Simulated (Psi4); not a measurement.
**Run report: CH₄OP₂S, interaction calculation (part 1 of 2)**

System: CH₄OP₂S, SMILES O=C=S.PP.
Method: SAPT0-D3BJ/def2-TZVP, RHF (Psi4 1.11).

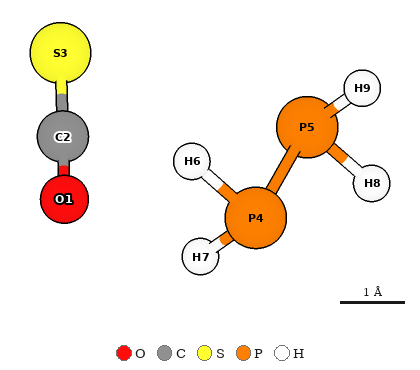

Fig. 1: The input geometry (ball-and-stick view, seen at a tilt; atoms are numbered from 1 in the order of the input). Bond lengths as drawn: C–O 1.15 Å, C–S 1.54 Å, H–P 1.42 Å and P–P 2.23 Å.

**The input (ch4op2s.dat)**
```
memory 1600 MB

molecule geom {
  0 1
  O      0.917690     0.682680     0.579560
  C      0.092740     0.066300     0.058350
  S     -1.010430    -0.748980    -0.637910
  --
  0 1
  P      1.995190    -1.491940     2.441670
  P      0.412660    -3.058900     2.419390
  H      1.902670    -1.252570     1.043020
  H      1.079270    -0.443490     2.731450
  H      0.510640    -3.305280     3.816410
  H      1.328110    -4.105190     2.120720
  symmetry c1
  no_reorient
  no_com
}

set {
  basis       def2-TZVP
  scf_type    df
  freeze_core true
}

energy("sapt0-d3bj")
```

Launched with:
```bash
psi4 -n 1 ch4op2s.dat ch4op2s.out
```

**Log**
```
Psi4 1.11 release

   => Loading Basis Set <=

    Name: DEF2-TZVP
    Role: ORBITAL
    Keyword: BASIS

   => Loading Basis Set <=

    Name: DEF2-TZVP
    Role: ORBITAL
    Keyword: BASIS

  //>>>>>>>>>>>>>>>>>>>>>>>>>>>>>>>>>>>//
  //              Dimer HF             //
  //<<<<<<<<<<<<<<<<<<<<<<<<<<<<<<<<<<<//

   => Loading Basis Set <=

    Name: DEF2-TZVP
    Role: ORBITAL
    Keyword: BASIS

         ---------------------------------------------------------
                                   SCF
                              RHF Reference
                        1 Threads,   1525 MiB Core
         ---------------------------------------------------------

  ==> Geometry <==

    Molecular point group: c1
    Full point group: C1

    Geometry (in Angstrom), charge = 0, multiplicity = 1:

       Center              X                  Y                   Z               Mass
    ------------   -----------------  -----------------  -----------------  -----------------
         O            0.917690000000     0.682680000000     0.579560000000    15.994914619570
         C            0.092740000000     0.066300000000     0.058350000000    12.000000000000
         S           -1.010430000000    -0.748980000000    -0.637910000000    31.972071174400
         P            1.995190000000    -1.491940000000     2.441670000000    30.973761998420
         P            0.412660000000    -3.058900000000     2.419390000000    30.973761998420
         H            1.902670000000    -1.252570000000     1.043020000000     1.007825032230
         H            1.079270000000    -0.443490000000     2.731450000000     1.007825032230
         H            0.510640000000    -3.305280000000     3.816410000000     1.007825032230
         H            1.328110000000    -4.105190000000     2.120720000000     1.007825032230

  Running in c1 symmetry.

  Rotational constants: A =      0.10052  B =      0.01992  C =      0.01683 [cm^-1]
  Rotational constants: A =   3013.42255  B =    597.19891  C =    504.50681 [MHz]
  Nuclear repulsion =  307.768298935596818

  Charge       = 0
  Multiplicity = 1
  Electrons    = 64
  Nalpha       = 32
  Nbeta        = 32

  ==> Algorithm <==

  SCF Algorithm Type is DF.
  DIIS enabled.
  MOM disabled.
  Fractional occupation disabled.
  Guess Type is SAD.
  Energy threshold   = 1.00e-08
  Density threshold  = 1.00e-08
  Integral threshold = 1.00e-12

  ==> Primary Basis <==

  Basis Set: DEF2-TZVP
    Blend: DEF2-TZVP
    Number of shells: 77
    Number of basis functions: 197
    Number of Cartesian functions: 222
    Spherical Harmonics?: true
    Max angular momentum: 3

   => Loading Basis Set <=

    Name: (DEF2-TZVP AUX)
    Role: JKFIT
    Keyword: DF_BASIS_SCF

  ==> Integral Setup <==

  DFHelper Memory: AOs need 0.172 GiB; user supplied 1.118 GiB.
  SCF_SUBTYPE=INCORE selected. In-core MEM_DF algorithm will be used.
  Using in-core AOs.

  ==> MemDFJK: Density-Fitted J/K Matrices <==

    J tasked:                   Yes
    K tasked:                   Yes
    wK tasked:                   No
    Memory [MiB]:              1144
    Algorithm:                 Core
    Schwarz Cutoff:           1E-12
    Mask sparsity (%):       8.3898
    Fitting Condition:        1E-10

   => Auxiliary Basis Set <=

  Basis Set: (DEF2-TZVP AUX)
    Blend: DEF2-UNIVERSAL-JKFIT
    Number of shells: 188
    Number of basis functions: 608
    Number of Cartesian functions: 727
    Spherical Harmonics?: true
    Max angular momentum: 4

  Minimum eigenvalue in the overlap matrix is 6.9334136660E-04.
  Reciprocal condition number of the overlap matrix is 1.1605896707E-04.
    Using symmetric orthogonalization.

  ==> Pre-Iterations <==

  SCF Guess: Superposition of Atomic Densities via on-the-fly atomic UHF (no occupation information).

   -------------------------
    Irrep   Nso     Nmo
   -------------------------
     A        197     197
   -------------------------
    Total     197     197
   -------------------------

  ==> Iterations <==

                           Total Energy        Delta E     RMS |[F,P]|

   @DF-RHF iter SAD: -1193.21013242613026   -1.19321e+03   0.00000e+00
   @DF-RHF iter   1: -1194.03052453501550   -8.20392e-01   2.52235e-03 DIIS/ADIIS
   @DF-RHF iter   2: -1194.09860550849862   -6.80810e-02   1.68832e-03 DIIS/ADIIS
   @DF-RHF iter   3: -1194.13637201994948   -3.77665e-02   3.94451e-04 DIIS/ADIIS
   @DF-RHF iter   4: -1194.14018165158632   -3.80963e-03   1.13978e-04 DIIS/ADIIS
   @DF-RHF iter   5: -1194.14089229913748   -7.10648e-04   3.06535e-05 DIIS
   @DF-RHF iter   6: -1194.14093701204183   -4.47129e-05   1.59197e-05 DIIS
   @DF-RHF iter   7: -1194.14094598483052   -8.97279e-06   3.18834e-06 DIIS
   @DF-RHF iter   8: -1194.14094649950562   -5.14675e-07   1.12054e-06 DIIS
   @DF-RHF iter   9: -1194.14094656506404   -6.55584e-08   2.85169e-07 DIIS
   @DF-RHF iter  10: -1194.14094656956513   -4.50109e-09   8.04222e-08 DIIS
   @DF-RHF iter  11: -1194.14094656995439   -3.89264e-10   2.03053e-08 DIIS
   @DF-RHF iter  12: -1194.14094656998532   -3.09228e-11   8.53257e-09 DIIS
  Energy and wave function converged.

  ==> Post-Iterations <==

    Orbital Energies [Eh]
    ---------------------

    Doubly Occupied:

       1A    -91.987724     2A    -79.945661     3A    -79.943470
       4A    -20.649863     5A    -11.429814     6A     -8.995071
       7A     -7.490664     8A     -7.488484     9A     -6.677019
      10A     -6.674220    11A     -6.674208    12A     -5.383999
      13A     -5.383902    14A     -5.383100    15A     -5.381792
      16A     -5.381747    17A     -5.380990    18A     -1.507061
      19A     -1.100004    20A     -0.903025    21A     -0.785438
      22A     -0.771169    23A     -0.665583    24A     -0.662829
      25A     -0.638404    26A     -0.549572    27A     -0.495519
      28A     -0.458250    29A     -0.444017    30A     -0.423380
      31A     -0.419609    32A     -0.337814

    Virtual:

      33A      0.107955    34A      0.112601    35A      0.117249
      36A      0.120342    37A      0.134496    38A      0.161716
      39A      0.173116    40A      0.195003    41A      0.226902
      42A      0.256875    43A      0.270187    44A      0.286319
      45A      0.307148    46A      0.319168    47A      0.342813
      48A      0.352892    49A      0.354823    50A      0.373455
      51A      0.390124    52A      0.421129    53A      0.437613
      54A      0.440054    55A      0.453760    56A      0.467514
      57A      0.473781    58A      0.521537    59A      0.524265
      60A      0.542629    61A      0.545465    62A      0.561894
      63A      0.594086    64A      0.627842    65A      0.648779
      66A      0.656929    67A      0.670395    68A      0.697149
      69A      0.717477    70A      0.722589    71A      0.740479
      72A      0.759576    73A      0.777578    74A      0.802294
      75A      0.815731    76A      0.830461    77A      0.903061
      78A      0.920292    79A      0.941865    80A      0.959398
      81A      1.016590    82A      1.161627    83A      1.315601
      84A      1.327231    85A      1.340645    86A      1.383226
      87A      1.399846    88A      1.400016    89A      1.406877
      90A      1.434740    91A      1.453536    92A      1.467494
      93A      1.522178    94A      1.537909    95A      1.545458
      96A      1.555537    97A      1.570370    98A      1.576067
      99A      1.595475   100A      1.605546   101A      1.630426
     102A      1.655109   103A      1.667223   104A      1.679826
     105A      1.684997   106A      1.697349   107A      1.710232
     108A      1.722308   109A      1.733528   110A      1.750390
     111A      1.762532   112A      1.769437   113A      1.781612
     114A      1.802339   115A      1.813439   116A      1.835789
     117A      1.848496   118A      1.893807   119A      1.897208
     120A      1.910535   121A      1.922475   122A      1.952610
     123A      1.978201   124A      2.040014   125A      2.059893
     126A      2.065621   127A      2.076903   128A      2.083635
     129A      2.104579   130A      2.116672   131A      2.125282
     132A      2.161842   133A      2.217722   134A      2.275277
     135A      2.311645   136A      2.380687   137A      2.390044
     138A      2.446871   139A      2.455338   140A      2.472322
     141A      2.495468   142A      2.587471   143A      2.596321
     144A      2.609684   145A      2.653229   146A      2.674735
     147A      2.774142   148A      2.864028   149A      2.882071
     150A      2.900730   151A      2.911267   152A      2.948566
     153A      3.016518   154A      3.071683   155A      3.090542
     156A      3.127759   157A      3.135066   158A      3.249077
     159A      3.252863   160A      3.269469   161A      3.300742
     162A      3.311535   163A      3.336851   164A      3.477668
     165A      3.583125   166A      3.605619   167A      3.739661
     168A      4.155529   169A      4.166129   170A      4.319608
     171A      5.183262   172A      5.538391   173A      5.539821
     174A      5.943195   175A      5.944855   176A      6.777027
     177A      6.787820   178A      6.836519   179A      6.843789
     180A      6.985651   181A      7.247083   182A      7.287267
     183A      7.617154   184A      7.940047   185A      7.960306
     186A      7.990222   187A      8.006251   188A      8.051784
     189A      8.273513   190A      9.570039   191A      9.590298
     192A     10.096168   193A     14.661461   194A     14.686668
     195A     21.467555   196A     23.756287   197A     45.420086

    Final Occupation by Irrep:
              A
    DOCC [    32 ]
    NA   [    32 ]
    NB   [    32 ]

  @DF-RHF Final Energy: -1194.14094656998532

   => Energetics <=

    Nuclear Repulsion Energy =            307.7682989355968175
    One-Electron Energy =               -2262.9916876373481500
    Two-Electron Energy =                 761.0824421317659016
    Total Energy =                      -1194.1409465699855446

Computation Completed

Properties will be evaluated at   0.000000,   0.000000,   0.000000 [a0]

Properties computed using the SCF density matrix

 Multipole Moments:

 ------------------------------------------------------------------------------------
     Multipole            Electronic (a.u.)      Nuclear  (a.u.)        Total (a.u.)
 ------------------------------------------------------------------------------------

 L = 1.  Multiply by 2.5417464519 to convert [e a0] to [Debye]
 Dipole X            :        -62.0272994           61.7364455           -0.2908540
 Dipole Y            :        157.6604922         -157.7799805           -0.1194883
 Dipole Z            :       -146.4844633          146.2790129           -0.2054505
 Magnitude           :                                                    0.3756107

 ------------------------------------------------------------------------------------

	total time  =          6 seconds =       0.10 minutes

  //>>>>>>>>>>>>>>>>>>>>>>>>>>>>>>>>>>>//
  //            Monomer A HF           //
  //<<<<<<<<<<<<<<<<<<<<<<<<<<<<<<<<<<<//

  ==> Geometry <==

    Molecular point group: c1
    Full point group: C1

    Geometry (in Angstrom), charge = 0, multiplicity = 1:

       Center              X                  Y                   Z               Mass
    ------------   -----------------  -----------------  -----------------  -----------------
         O            0.917690000000     0.682680000000     0.579560000000    15.994914619570
         C            0.092740000000     0.066300000000     0.058350000000    12.000000000000
         S           -1.010430000000    -0.748980000000    -0.637910000000    31.972071174400
      Gh(P)           1.995190000000    -1.491940000000     2.441670000000    30.973761998420
      Gh(P)           0.412660000000    -3.058900000000     2.419390000000    30.973761998420
      Gh(H)           1.902670000000    -1.252570000000     1.043020000000     1.007825032230
      Gh(H)           1.079270000000    -0.443490000000     2.731450000000     1.007825032230
      Gh(H)           0.510640000000    -3.305280000000     3.816410000000     1.007825032230
      Gh(H)           1.328110000000    -4.105190000000     2.120720000000     1.007825032230

  Running in c1 symmetry.

  Rotational constants: A =      0.10052  B =      0.01992  C =      0.01683 [cm^-1]
  Rotational constants: A =   3013.42255  B =    597.19891  C =    504.50681 [MHz]
  Nuclear repulsion =   80.187879623294720

  Charge       = 0
  Multiplicity = 1
  Electrons    = 30
  Nalpha       = 15
  Nbeta        = 15

  ==> Iterations <==

                           Total Energy        Delta E     RMS |[F,P]|

   @DF-RHF iter SAD:  -509.71880852392866   -5.09719e+02   0.00000e+00
   @DF-RHF iter   1:  -510.27816096556182   -5.59352e-01   2.07882e-03 DIIS/ADIIS
   @DF-RHF iter   2:  -510.30151713690589   -2.33562e-02   1.67456e-03 DIIS/ADIIS
   @DF-RHF iter   3:  -510.33835076441073   -3.68336e-02   2.03549e-04 DIIS/ADIIS
   @DF-RHF iter   4:  -510.33946547082923   -1.11471e-03   7.21235e-05 DIIS
   @DF-RHF iter   5:  -510.33969717077878   -2.31700e-04   2.30674e-05 DIIS
   @DF-RHF iter   6:  -510.33972545368204   -2.82829e-05   1.22496e-05 DIIS
   @DF-RHF iter   7:  -510.33973154077444   -6.08709e-06   2.02125e-06 DIIS
   @DF-RHF iter   8:  -510.33973166688389   -1.26109e-07   4.14208e-07 DIIS
   @DF-RHF iter   9:  -510.33973167238349   -5.49960e-09   1.00972e-07 DIIS
   @DF-RHF iter  10:  -510.33973167274149   -3.58000e-10   1.77573e-08 DIIS
   @DF-RHF iter  11:  -510.33973167275440   -1.29035e-11   3.03477e-09 DIIS
  Energy and wave function converged.

  ==> Post-Iterations <==

    Final Occupation by Irrep:
              A
    DOCC [    15 ]
    NA   [    15 ]
    NB   [    15 ]

  @DF-RHF Final Energy:  -510.33973167275440

   => Energetics <=

    Nuclear Repulsion Energy =             80.1878796232947195
    One-Electron Energy =                -862.5271932059661140
    Two-Electron Energy =                 271.9995819099169694
    Total Energy =                       -510.3397316727543966

Computation Completed

Properties will be evaluated at   0.000000,   0.000000,   0.000000 [a0]

Properties computed using the SCF density matrix

 Multipole Moments:

 ------------------------------------------------------------------------------------
     Multipole            Electronic (a.u.)      Nuclear  (a.u.)        Total (a.u.)
 ------------------------------------------------------------------------------------
```

The Psi4 run behind this (9 atoms in its input) needed 26 s of wall time on one thread of AMD EPYC 7B13 (Zen 3). The host was shared with other jobs.
